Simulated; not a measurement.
**Pd: a slab and its surfaces, (100), 1 layers**

What do the surfaces of Pd (100), 1 layers cost, and how tightly do they hold an electron? The runs shown use LAPW, norm-conserving and crystal datasets. Companion runs by PAW are cited. Its runs: bulk in the slab's orientation (LAPW); the reference run (LAPW, norm-conserving and crystal datasets); no images along the normal (LAPW).

Program: an electronic-structure code. Level of theory: DFT PBE, with the methods named in each step. These are calculated values, not measurements.

### 1 Starting point

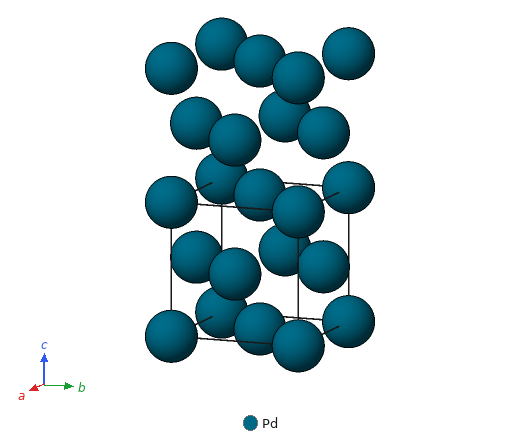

Start, viewed slightly off an axis; palladium blue. 1×1×2 cells are drawn. Atoms on the faces are drawn again on the opposite ones. The cell drawn here is the conventional one.

Structure file:

```
Pd
1.0
     1.97203    1.97203    0.00000
    -1.97203    1.97203    0.00000
     0.00000    0.00000    3.94406
Pd
2
Direct
  0.00000 0.00000 0.00000
  0.50000 0.50000 0.50000
```

Atoms are numbered in the order of the input: Pd1, Pd2.

### 2 Bulk in the slab's orientation, LAPW

Contents of input.yaml:

```yaml
crystal:
  lattice:
    - [1.9720287096, 1.9720287096, 0.0]
    - [-1.9720287096, 1.9720287096, 0.0]
    - [0.0, 0.0, 3.9440574193]
  atoms:
    - { symbol: Pd, position: [0.0, 0.0, 0.0] }
    - { symbol: Pd, position: [0.5, 0.5, 0.5] }
kpoints:
  mp_grid: { grid: [12, 12, 8] }
scf:
  occupations: { method: fermi_dirac, width: 0.05 }
hamiltonian:
  xc: pbe
  pseudopotentials: { kind: all_electron, lapw: { basis_error: 0.001 } }
output:
  forces: true
  stress: true
  eigenvalues: true
```

Run with:

```sh
$ dft run input.yaml --threads 1 --pin off --max-ram 3584MiB --backend cpu --events-out ev --progress --plain --runs-dir out
```

What it wrote, shortened:

```text
LAPW: plane waves up to 8.241 Å⁻¹, error target 1.0e-3 eV per atom; small_component_spin mean_spin; Pd in spheres of 1.394 Å, 28 of its electrons in bands, Dirac shells []
[...]
Pseudopotentials: kind: all_electron
Pseudopotential: Pd, LAPW, valence charge 28, Koelling and Harmon's equation, gaussian nucleus
Functional definition: PBE
[...]
Crystal: 2 atoms, lattice volume = 30.676 Å³
Basis set: ecut = 258.721539552658 eV, 287 PW (Γ), exchange–correlation at level 2
Bands: 34, of which v1, the nominal top of the filled ones, is band 28 counted from 1 (27 counted from 0)
Symmetry: 32 space group operations
Space group: Fm-3m (ITA 225), of the structure as read, at distance tolerance 3.1e-5 Å
k-points: 140 of 1152
[...]
SCF iter   1: F=—  HF=-274615.243021 eV  |F-HF|=—  |Δ(HF+E_count)|=         —  Δρ=4.80e-2  dr2=4.06e-1  ethr=7.23e-4  ⟨swp⟩=2.6  Hψ=30093  notcnv=0
[...]
the basis was enlarged: its passes take 305.8 KiB over the memory plan, 1 of 1 planned eigensolver slots
[...]
SCF iter   9: F=-274613.379487 eV  HF=-274613.379487 eV  |F-HF|=2.56e-9  |Δ(HF+E_count)|=   5.63e-8  Δρ=8.44e-6  dr2=1.69e-8  ethr=6.50e-10  ⟨swp⟩=2.3  Hψ=13796  notcnv=0
[...]
SCF converged after 9 iterations
Free energy (F): -274613.379487 eV
[...]
E sigma→0 (E₀):  -274613.359288 eV
Entropy (-TS):   -0.040398 eV (-20.199 meV/atom)
Fermi energy:    20.411138 eV
[...]
--- Forces (eV/Å), atoms counted from 1 ---
  atom   1  Pd     0.00000000     0.00000000    -0.00000000
  atom   2  Pd     0.00000000     0.00000000    -0.00000000
[...]
--- Stress (GPa, compression-positive) ---
       -0.172987       0.000000       0.000000
        0.000000      -0.172987       0.000000
        0.000000       0.000000      -0.495206
  P = ⅓ Tr σ = -0.2804 GPa (-2.804 kbar)
--- Band table (eV; the first three rows and the last of 140) ---
[...]
```

Run time: 38 s. Hardware: 1 thread of Intel Xeon Platinum 8375C at 2.90GHz (Ice Lake), shared host; peak memory 0.57 GiB.

Result: pressure -0.28 GPa; no gap.

### 3 The slab

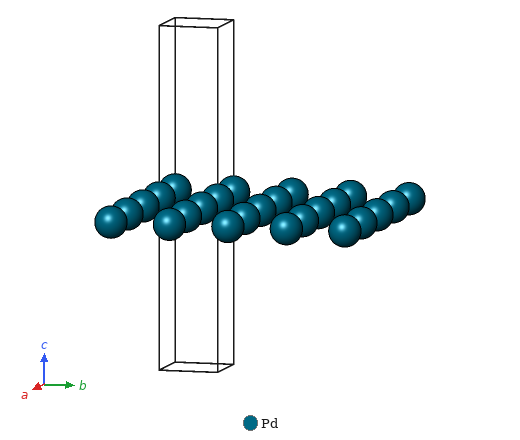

The slab (palladium blue); 4×4×1 cells are drawn, with vacuum above and below.

### 4 Slab as cut, LAPW

Contents of input.yaml:

```yaml
crystal:
  lattice:
    - [2.7888697466, 0.0, 0.0]
    - [0.0, 2.7888697466, 0.0]
    - [0.0, 0.0, 16.0]
  atoms:
    - { symbol: Pd, position: [0.0, 0.0, 0.5] }
kpoints:
  mp_grid: { grid: [12, 12, 1] }
scf:
  occupations: { method: fermi_dirac, width: 0.05 }
hamiltonian:
  xc: pbe
  pseudopotentials: { kind: all_electron, lapw: { basis_error: 0.001 } }
output:
  forces: true
  stress: true
  eigenvalues: true
  populations: true
  dos: { projected: true, de: 0.2, e_range: [-14, 8] }
efield:
  axis: 3
  amplitude: 0
  dipole_correction: true
```

Run with:

```sh
$ dft run input.yaml --threads 1 --pin off --max-ram 3584MiB --backend cpu --events-out ev --progress --plain --runs-dir out
```

What it wrote:

```text
Pd: projections on atomic orbitals take those of the free atom 1s2 2s2 2p6 3s2 3p6 3d10 4s2 4p6 4d10, of charge +0.00 (hamiltonian.pseudopotentials.projection_atoms)
LAPW: plane waves up to 8.241 Å⁻¹, error target 1.0e-3 eV per atom; small_component_spin mean_spin; Pd in spheres of 1.394 Å, 28 of its electrons in bands, Dirac shells []
Engine: dft
[... 3 set-up lines as earlier in the session ...]
  parameter kappa = 0.804
  parameter beta = 0.06672455060314922
  exchange = pbe_x(kappa = kappa, mu = beta*pi^2/3)
  correlation = pbe_c(beta = beta)
Crystal: 1 atoms, lattice volume = 124.445 Å³
Basis set: ecut = 258.72153953110876 eV, 1197 PW (Γ), exchange–correlation at level 2
Bands: 18, of which v1, the nominal top of the filled ones, is band 14 counted from 1 (13 counted from 0)
Symmetry: 8 space group operations
k-points: 28 of 144
Non-local potential: Pd, projectors of the file, none
Initial density: superposition of atomic densities (neutral atoms: chi_scale 0, normalization atom)
Initial wavefunctions: plane waves of lowest kinetic energy (no species holds an atomic orbital)
Functional: x = pbe(κ = 0.804, μ = 0.2195149727645171), c = pbe(β = 0.06672455060314922)
iter 1 solved again at ethr=3.62e-3 eV; its pass at ethr=1.00e-1 eV (dr2=1.01e0 eV) is discarded
SCF iter   1: F=—  HF=-137305.992417 eV  |F-HF|=—  |Δ(HF+E_count)|=         —  Δρ=2.13e-2  dr2=1.01e0  ethr=3.62e-3  p=0.000 e·Å  D=6.29e-16 V/Å  ΔV_dip=-0.00 eV  dr2_dipole=8.03e-29  V_vac-E_F(+/−)=3.31/3.31 eV  ⟨swp⟩=2.1  Hψ=2985  notcnv=0
efield: sawtooth ramp at fractional position 0.9500 (placed from the atoms, in the widest stretch of the axis that holds none; the zero of the levels goes with the place), width 0.1000; the density the first Hamiltonian is built on has a dipole p = 0.000 e·Å; the dipole correction subtracts the counter field D = 3.65e-14 V/Å, which shifts the + side's vacuum level by -0.00 eV against the − side's; the planar-averaged density in the ramp window peaks in size at 5.8e-7 e/Å³
preconditioner: auto → LDOS  [metal: Δε(μ)=0.045 eV  Ē_g=5.874 eV  σ=0.050 eV  W_gap=0.22  n_scr=10 (ndim 8)  ℏωp=10.5 eV  f_vac=0.778  D(μ)=3.16/eV (n_scr^D=10)  β→1.0]
SCF iter   2: F=—  HF=-137305.637599 eV  |F-HF|=—  |Δ(HF+E_count)|=   3.55e-1  Δρ=1.01e-2  dr2=1.77e-1  ethr=3.61e-3  p=0.000 e·Å  D=9.64e-14 V/Å  ΔV_dip=-0.00 eV  dr2_dipole=1.84e-26  V_vac-E_F(+/−)=6.80/6.80 eV  ⟨swp⟩=3.5  Hψ=1559  notcnv=0  defer=1
iter 3 solved again at ethr=3.95e-5 eV; its pass at ethr=6.32e-4 eV (dr2=1.11e-2 eV) is discarded
SCF iter   3: F=—  HF=-137305.031566 eV  |F-HF|=—  |Δ(HF+E_count)|=   6.06e-1  Δρ=3.13e-3  dr2=1.11e-2  ethr=3.95e-5  p=-0.000 e·Å  D=-1.10e-12 V/Å  ΔV_dip=0.00 eV  dr2_dipole=8.84e-24  V_vac-E_F(+/−)=5.60/5.60 eV  ⟨swp⟩=2.0  Hψ=2694  notcnv=0
SCF iter   4: F=—  HF=-137305.052524 eV  |F-HF|=—  |Δ(HF+E_count)|=         —  Δρ=8.31e-4  dr2=1.08e-3  ethr=3.95e-5  p=-0.000 e·Å  D=-6.50e-12 V/Å  ΔV_dip=0.00 eV  dr2_dipole=2.81e-22  V_vac-E_F(+/−)=5.63/5.63 eV  ⟨swp⟩=3.0  Hψ=1554  notcnv=0
the basis was enlarged: its passes take 146.1 KiB over the memory plan, 1 of 1 planned eigensolver slots
SCF iter   5: F=—  HF=-137305.053379 eV  |F-HF|=—  |Δ(HF+E_count)|=   8.55e-4  Δρ=3.75e-4  dr2=1.82e-4  ethr=3.87e-6  p=-0.000 e·Å  D=-2.16e-11 V/Å  ΔV_dip=0.00 eV  dr2_dipole=3.09e-21  V_vac-E_F(+/−)=5.65/5.65 eV  ⟨swp⟩=3.0  Hψ=1516  notcnv=0
SCF iter   6: F=—  HF=-137305.053340 eV  |F-HF|=—  |Δ(HF+E_count)|=   3.86e-5  Δρ=8.86e-5  dr2=1.51e-5  ethr=6.50e-7  p=-0.000 e·Å  D=-6.35e-11 V/Å  ΔV_dip=0.00 eV  dr2_dipole=2.63e-20  V_vac-E_F(+/−)=5.66/5.66 eV  ⟨swp⟩=2.4  Hψ=1420  notcnv=0
SCF iter   7: F=—  HF=-137305.053355 eV  |F-HF|=—  |Δ(HF+E_count)|=   1.41e-5  Δρ=1.66e-5  dr2=1.69e-7  ethr=5.40e-8  p=-0.000 e·Å  D=-3.01e-10 V/Å  ΔV_dip=0.00 eV  dr2_dipole=6.05e-19  V_vac-E_F(+/−)=5.67/5.67 eV  ⟨swp⟩=3.0  Hψ=1521  notcnv=0
SCF iter   8: F=-137305.053355 eV  HF=-137305.053355 eV  |F-HF|=8.89e-8  |Δ(HF+E_count)|=   8.62e-7  Δρ=4.84e-6  dr2=1.53e-8  ethr=6.05e-10  p=-0.000 e·Å  D=-1.19e-9 V/Å  ΔV_dip=0.00 eV  dr2_dipole=9.35e-18  V_vac-E_F(+/−)=5.67/5.67 eV  ⟨swp⟩=3.0  Hψ=1553  notcnv=0
SCF 1 converged in 8 iterations: F = -137305.053355 eV  dr2 = 1.53e-8
SCF converged after 8 iterations
Free energy (F): -137305.053355 eV
Harris-Foulkes:  -137305.053355 eV  (|F-HF|=8.89e-8)
Internal energy: -137305.025232 eV  (E = F + TS)
E sigma→0 (E₀):  -137305.039294 eV
Entropy (-TS):   -0.028124 eV (-28.124 meV/atom)
Fermi energy:    -2.435978 eV
Dipole field:    D = -0.000000 V/Å  (p = -0.000000 e·Å, saw-weighted, corrected)
Work function:   Φ+ = 5.6653 eV   Φ− = 5.6653 eV
Levels:          The Fermi level and band energies are counted from a zero that moves with the ramp; work functions are not
--- Per-component energies (eV) ---
  E_band       = -3769.236491
  E_kinetic    = 143289.650197
  E_xc         = -3920.756533
  E_efield     = 0.000000  (sawtooth field / dipole correction)
  E_electrostatic = -276673.918895  (all electrons and nuclei)
  E_smearing   = -0.028124  (= −TS)
  E_closure    = 0.000000  (closes the sum)
  E_atoms      = -137302.962084  (free atoms, spherical and without spin; not in F)
  Σ components = -137305.053355   (vs F -137305.053355, Δ=0.00e0)
  Basis errors (estimates in eV, not in F): energy 5.1e-4 per atom: plane waves 4.6e-4 (2.8e-4 summed), levels above the bands 1.5e-58, relativity 8.6e-8, radial functions 4.9e-5, core shells 3.7e-8; eigenvalues (radial functions only) 9.9e-7; not estimated: angular momenta, meshes, grids; target (lapw.basis_error) 1.0e-3; muffin-tin radii Pd 1.394 Å
--- Forces (eV/Å), atoms counted from 1 ---
  atom   1  Pd    -0.00000000     0.00000000    -0.00000001
  max |Σ_I F_I| component: 7.98e-9 eV/Å
--- Stress (GPa, compression-positive) ---
       -3.159709       0.000000       0.000000
        0.000000      -3.159709       0.000000
        0.000000       0.000000      -0.000107
  P = ⅓ Tr σ = -2.1065 GPa (-21.065 kbar)
--- Band table (eV; the first three rows and the last of 28) ---
  k-point 0: bands = ["-325.6721", "-325.6486", "-325.5053", "-325.5053", "-325.4601", "-85.3562", "-51.1538", "-51.1538", "-50.8251", "-5.7832", "-5.4236", "-3.3322", "-2.5546", "-2.5546", "-2.2432", "0.1016", "2.9297", "3.7406"]
  k-point 1: bands = ["-325.6721", "-325.6486", "-325.5053", "-325.5053", "-325.4601", "-85.3551", "-51.1666", "-51.1527", "-50.8240", "-5.6437", "-5.3190", "-3.2829", "-2.7411", "-2.5444", "-2.3214", "0.3450", "3.0596", "3.8864"]
  k-point 2: bands = ["-325.6721", "-325.6486", "-325.5053", "-325.5053", "-325.4601", "-85.3523", "-51.2015", "-51.1500", "-50.8207", "-5.4355", "-4.8227", "-3.1579", "-3.1350", "-2.5286", "-2.5167", "0.9559", "3.4496", "4.3173"]
  k-point 27: bands = ["-325.6721", "-325.6486", "-325.5053", "-325.5053", "-325.4601", "-85.3253", "-51.3241", "-51.3241", "-50.7902", "-5.3898", "-3.8698", "-3.8698", "-2.5662", "-1.4147", "4.7893", "4.7893", "8.2545", "9.3244"]
--- Löwdin populations: 1 site ---
  site symbol       q [e]
     0     Pd     45.3926
  spilling = 0.013205 (of n_electrons = 46.000000)
```

Run time: 19 s. Hardware: 1 thread of Intel Xeon Platinum 8375C at 2.90GHz (Ice Lake), shared host; peak memory 0.49 GiB.

Read from it: no gap; work function 5.67 eV.

States per cell, counted by energy window (eV from the Fermi level, on a grid of 0.20 eV):

| from | to | total | Pd 4d |
| --- | --- | --- | --- |
| -4 | -3 | 0.07 | 0.04 |
| -3 | -2 | 1.69 | 1.53 |
| -2 | -1 | 3.33 | 3.22 |
| -1 | 0 | 4.56 | 4.28 |
| 0 | 1 | 1.17 | 0.87 |
| 1 | 2 | 0.30 | 0.02 |
| 2 | 3 | 0.39 | 0.01 |
| 3 | 4 | 0.45 | 0.00 |
| 4 | 5 | 0.42 | 0.00 |

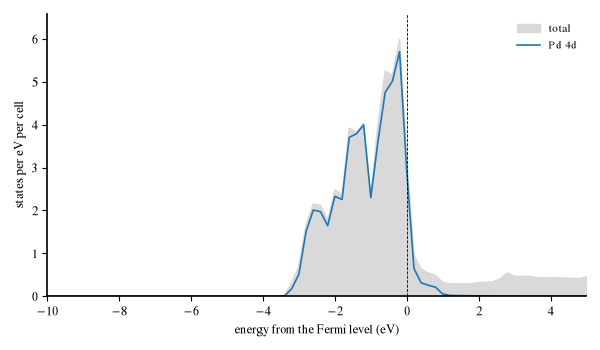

Density of states, total and projected.

### 5 No images along the normal, LAPW

input.yaml, as its differences from that of step 4:

```diff
@@ -7,2 +7,3 @@
     - { symbol: Pd, position: [0.0, 0.0, 0.5] }
+  periodic: [true, true, false]
 kpoints:
@@ -18,7 +19 @@
   eigenvalues: true
-  populations: true
-  dos: { projected: true, de: 0.2, e_range: [-14, 8] }
-efield:
-  axis: 3
-  amplitude: 0
-  dipole_correction: true
```

Run with:

```sh
$ dft run input.yaml --threads 1 --pin off --max-ram 3584MiB --backend cpu --events-out ev --progress --plain --runs-dir out
```

What it wrote, shortened:

```text
Warning: crystal.periodic: the lattice vector that does not repeat stood 0.000° off the slab's normal, 16.000 Å along it as the deck builds it. The run solves the slab on a vector along the normal, 23.800 Å long, with every atom where it was (on the deck's vector they left 16.00 Å outside [...]
LAPW: plane waves up to 8.241 Å⁻¹, error target 1.0e-3 eV per atom; small_component_spin mean_spin; Pd in spheres of 1.394 Å, 28 of its electrons in bands, Dirac shells []
[...]
[... 3 set-up lines as earlier in the session ...]
[...]
Crystal: 1 atoms, lattice volume = 185.112 Å³
Basis set: ecut = 258.72153953110876 eV, 1771 PW (Γ), exchange–correlation at level 2
Bands: 18, of which v1, the nominal top of the filled ones, is band 14 counted from 1 (13 counted from 0)
Symmetry: 16 space group operations
Space group: P4/mmm (ITA 123), of the structure as read, at distance tolerance 5.7e-5 Å
k-points: 28 of 144
[...]
the basis was enlarged: its passes take 146.1 KiB over the memory plan, 1 of 1 planned eigensolver slots
[...]
SCF iter   8: F=-137305.053354 eV  HF=-137305.053354 eV  |F-HF|=3.41e-9  |Δ(HF+E_count)|=   1.17e-6  Δρ=3.90e-6  dr2=5.54e-8  ethr=8.68e-10  ⟨swp⟩=3.0  Hψ=1553  notcnv=0
[...]
SCF converged after 8 iterations
Free energy (F): -137305.053354 eV
[...]
E sigma→0 (E₀):  -137305.039292 eV
Entropy (-TS):   -0.028124 eV (-28.124 meV/atom)
Fermi energy:    -5.665177 eV
[...]
--- Forces (eV/Å), atoms counted from 1 ---
  atom   1  Pd    -0.00000000     0.00000000     0.00000000
[...]
--- 2D stress c σ (N/m, compression-positive) ---
       -5.055497       0.000000       0.000000
        0.000000      -5.055497       0.000000
        0.000000       0.000000       0.000000
  P = ½ c Tr σ = -5.0555 N/m
--- Band table (eV; the first three rows and the last of 28) ---
  k-point 0: bands = ["-328.9013", "-328.8778", "-328.7345", "-328.7345", "-328.6893", "-88.5854", "-54.3829", "-54.3829", "-54.0543", "-9.0124", "-8.6528", "-6.5614", "-5.7837", "-5.7837", "-5.4724", "-3.1278", "-0.2138", "0.1800"]
[...]
  the weakly bound empty levels are not read free of the cell's end (augmented_plane_waves)
```

Run time: 18 s. Hardware: 1 thread of Intel Xeon Platinum 8375C at 2.90GHz (Ice Lake), shared host; peak memory 0.52 GiB.

Result: no gap.

### 6 Slab as cut, norm-conserving

Contents of input.yaml:

```yaml
crystal:
  lattice:
    - [2.7888697466, 0.0, 0.0]
    - [0.0, 2.7888697466, 0.0]
    - [0.0, 0.0, 16.0]
  atoms:
    - { symbol: Pd, position: [0.0, 0.0, 0.5] }
kpoints:
  mp_grid: { grid: [12, 12, 1] }
scf:
  occupations: { method: fermi_dirac, width: 0.05 }
hamiltonian:
  xc: pbe
  pseudopotentials: { kind: nc }
output:
  forces: true
  stress: true
  eigenvalues: true
efield:
  axis: 3
  amplitude: 0
  dipole_correction: true
```

Run with:

```sh
$ dft run input.yaml --threads 1 --pin off --max-ram 3584MiB --backend cpu --events-out ev --progress --plain --runs-dir out
```

What it wrote, shortened:

```text
[...]
Pseudopotentials: kind: nc
Pseudopotential: Pd, nc, valence charge 18, recommended cutoff 1115.666836 eV (normal), Pd.nc.paw
[... 1 set-up line as earlier in the session ...]
[...]
Crystal: 1 atoms, lattice volume = 124.445 Å³
Basis set: ecut = 1115.666836 eV, 10535 PW (Γ), exchange–correlation on 64×64×360 points (8 copies of the dense FFT grid, shifted against one another)
Bands: 13, of which v1, the nominal top of the filled ones, is band 9 counted from 1 (8 counted from 0)
[... 1 set-up line as earlier in the session ...]
k-points: 28 of 144
[...]
SCF iter   1: F=—  HF=-3685.022801 eV  |F-HF|=—  |Δ(HF+E_count)|=         —  Δρ=5.72e-2  dr2=4.93e0  ethr=3.10e-3  p=0.000 e·Å  D=9.20e-14 V/Å  ΔV_dip=-0.00 eV  dr2_dipole=3.27e-11  V_vac-E_F(+/−)=3.30/3.30 eV  ⟨swp⟩=6.6  Hψ=2415  notcnv=0
[...]
SCF converged after 7 iterations
Free energy (F): -3684.080572 eV
[...]
E sigma→0 (E₀):  -3684.066323 eV
Entropy (-TS):   -0.028498 eV (-28.498 meV/atom)
Fermi energy:    -2.635004 eV
Dipole field:    D = -0.000001 V/Å  (p = -0.000000 e·Å, saw-weighted, corrected)
Work function:   Φ+ = 5.6655 eV   Φ− = 5.6655 eV
Levels:          The Fermi level and band energies are counted from a zero that moves with the ramp; work functions are not
[...]
--- Forces (eV/Å), atoms counted from 1 ---
  atom   1  Pd    -0.00000000     0.00000000    -0.00000040
[...]
--- Stress (GPa, compression-positive) ---
       -3.154319       0.000000      -0.000000
        0.000000      -3.154319       0.000000
       -0.000000       0.000000      -0.000196
  P = ⅓ Tr σ = -2.1029 GPa (-21.029 kbar)
--- Band table (eV; the first three rows and the last of 28) ---
  k-point 0: bands = ["-85.5537", "-51.3511", "-51.3511", "-51.0110", "-5.9791", "-5.6284", "-3.5298", "-2.7507", "-2.7507", "-2.4471", "-0.0977", "2.7308", "3.5402"]
[...]
```

Wall time 15 s (1 thread of Intel Xeon Platinum 8375C at 2.90GHz (Ice Lake), shared host); peak memory 0.49 GiB.

Result: no gap; work function 5.67 eV.

### 7 Slab as cut, crystal datasets

input.yaml, as its differences from that of step 6:

```diff
@@ -13,3 +13,3 @@
   xc: pbe
-  pseudopotentials: { kind: nc }
+  pseudopotentials: { kind: all_electron, datasets: crystal }
 output:
```

Run with:

```sh
$ dft run input.yaml --threads 1 --pin off --max-ram 3584MiB --backend cpu --events-out ev --progress --plain --runs-dir out
```

What it wrote, shortened:

```text
[...]
[... 1 set-up line as earlier in the session ...]
Pseudopotential: Pd, paw, valence charge 18, recommended cutoff 240 eV (normal), Koelling and Harmon's equation, gaussian nucleus
[... 1 set-up line as earlier in the session ...]
[...]
Crystal: 1 atoms, lattice volume = 124.445 Å³
Basis set: ecut = 240 eV, 1045 PW (Γ), exchange–correlation on 30×30×162 points (8 copies of the dense FFT grid, shifted against one another)
Bands: 9, of which v1, the nominal top of the filled ones, is band 5 counted from 1 (4 counted from 0)
[... 1 set-up line as earlier in the session ...]
k-points: 28 of 144
[...]
SCF iter   1: F=—  HF=-137305.103681 eV  |F-HF|=—  |Δ(HF+E_count)|=         —  Δρ=1.48e-2  dr2=1.29e-1  ethr=1.33e-3  p=0.000 e·Å  D=1.40e-13 V/Å  ΔV_dip=-0.00 eV  dr2_dipole=3.65e-26  V_vac-E_F(+/−)=6.19/6.19 eV  ⟨swp⟩=5.4  Hψ=1739  notcnv=0
[...]
Fermi energy:    -2.435881 eV
Dipole field:    D = 0.000000 V/Å  (p = 0.000000 e·Å, saw-weighted, corrected)
Work function:   Φ+ = 5.6652 eV   Φ− = 5.6652 eV
Levels:          The Fermi level and band energies are counted from a zero that moves with the ramp; work functions are not
[...]
  The terms above E_closure are by the made datasets' own strengths, without shells solved beside the bands.
--- Forces (eV/Å), atoms counted from 1 ---
  atom   1  Pd     0.00000000     0.00000000     0.00000000
[...]
--- Stress (GPa, compression-positive) ---
       -3.157563       0.000000      -0.000000
        0.000000      -3.157563       0.000000
       -0.000000       0.000000      -0.000051
  P = ⅓ Tr σ = -2.1051 GPa (-21.051 kbar)
  It holds what live shells' own plane waves past their cutoff add
--- Band table (eV; the first three rows and the last of 28) ---
  k-point 0: bands = ["-5.7831", "-5.4231", "-3.3321", "-2.5545", "-2.5545", "-2.2431", "0.1014"]
[...]
```

Wall time 6.3 s (1 thread of Intel Xeon Platinum 8375C at 2.90GHz (Ice Lake), shared host); peak memory 0.42 GiB.

Read from it: no gap; work function 5.67 eV.

### 8 The series in one table

The PAW rows are taken from companion runs at the same settings.

| run | surface energy (J/m²) | work function (eV; upper / lower face where they differ) | gap (eV) | largest force (eV/Å) | time |
| --- | --- | --- | --- | --- | --- |
| Slab as cut, LAPW | 1.685 | 5.67 | none | 0.000 | 19 s |
| No images along the normal, LAPW | 1.685 | – | none | 0.000 | 18 s |
| Slab as cut, norm-conserving | – | 5.67 | none | 0.000 | 15 s |
| Slab as cut, crystal datasets | – | 5.67 | none | 0.000 | 6.3 s |
| Slab as cut, PAW | 1.683 | 5.67 | none | 0.000 | 4.7 s |
| No images along the normal, PAW | 1.683 | – | none | 0.000 | 5.1 s |

Surface energy: (F of the slab less that of as many bulk atoms) over twice the area, the bulk computed in the slab's orientation.

### 9 Outcome

| quantity | value |
| --- | --- |
| surface energy (LAPW, cut) | 1.69 J/m² |
| work function (LAPW, cut) | 5.67 eV |
| work function (norm-conserving, cut) | 5.67 eV |
| work function (crystal datasets, cut) | 5.67 eV |
| surface energy (PAW, cut) | 1.68 J/m² |
| work function (PAW, cut) | 5.67 eV |

What this shows: Thickness wasn't converged, and no reconstruction was sought.
